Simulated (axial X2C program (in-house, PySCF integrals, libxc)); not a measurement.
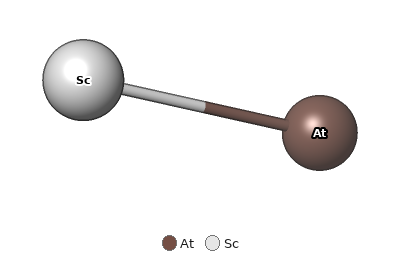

*The molecule at the reference distance of 2.804 Å.*

## AtSc: relativistic diatomic calculation

- system: AtSc, single determinant with Ω = 3.
- method: PBE0, two-component X2C with atomic mean-field Coulomb and Gaunt terms, At dyall-v3z, Sc dyall-v3z (cores contracted) (axial X2C program (in-house, PySCF integrals, libxc))

**What the run reported**

- outcome: not converged in a step after the SCF shown
- hardware: 1 thread of Arm Neoverse N1, 98 GiB of memory available, shared host
- wall time: 24 s
- peak memory: 0.68 GiB

**What went wrong**

The SCF whose log is shown converged, but a later step did not. The run therefore gave no full result.

**Input file**
```
{"zs": [85, 21], "q": 0, "bas": ["dyall-v3z", "dyall-v3z"], "levels": ["PBE0", "HF", "TPSSh", "PBE"], "cc": false, "r0": 2.95, "npts": 10, "nst": 2, "ntry": 6}
```

The line is the task of a batch: nuclear charges, charge, bases, the levels to run, a first guess of the distance and further settings. This report covers PBE0 with spin-orbit coupling. The log is that of the reference distance 2.804 Å.

The run was one of a batch that the task file lists, launched with:
```bash
python <driver script> task.json out
```

**Log**
```
two-component X2C + atomic mean field  PBE0
basis functions 263  fitting functions 1492  grid points 5804
iter        total energy     max residual
   1     -23648.653911905     5.39e-01
   2     -23648.654582257     1.04e-04
   3     -23648.654582257     2.33e-04
   4     -23648.654582464     3.13e-05
   5     -23648.654582470     1.23e-05
converged
one-electron -32928.87126398  Coulomb 9426.77728028  exact exchange -113.30219013  xc functional -346.99400243  nuclear repulsion 336.86923020  atomic mean-field constant -23.13363641
```

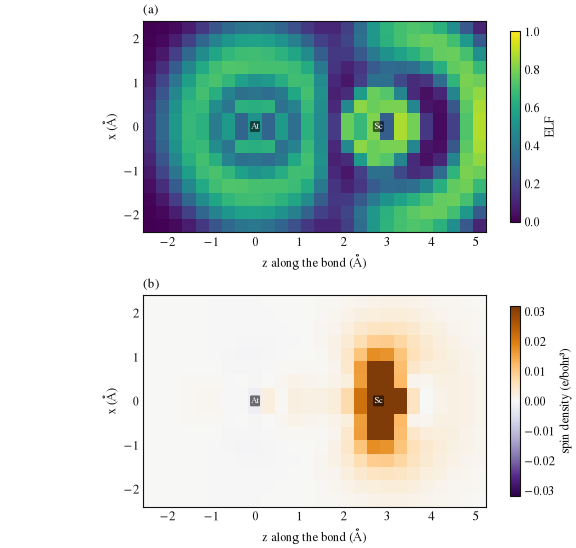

*(a) electron localisation function; (b) spin density, in a plane that holds the axis, at 2.80 Å, on points 0.3 Å apart (one half computed, the other mirrored); the structure near the nuclei is finer than these points.*

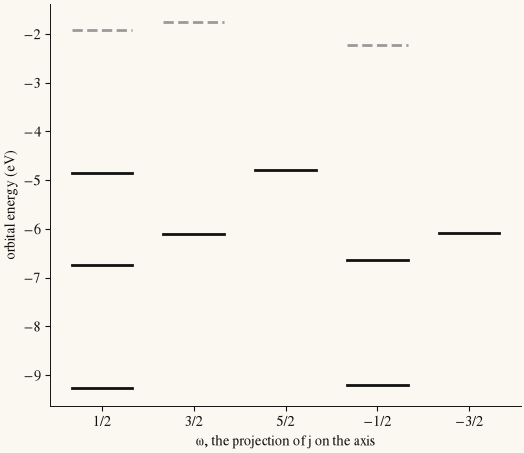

*Orbital energies near the frontier at 2.80 Å, filled (solid) and empty (dashed).*

The highest filled spinor (5/2; 100 % Sc d) lies at −4.79 eV, the lowest empty one (−1/2; 75 % Sc s, 16 % Sc p) at −2.23 eV.
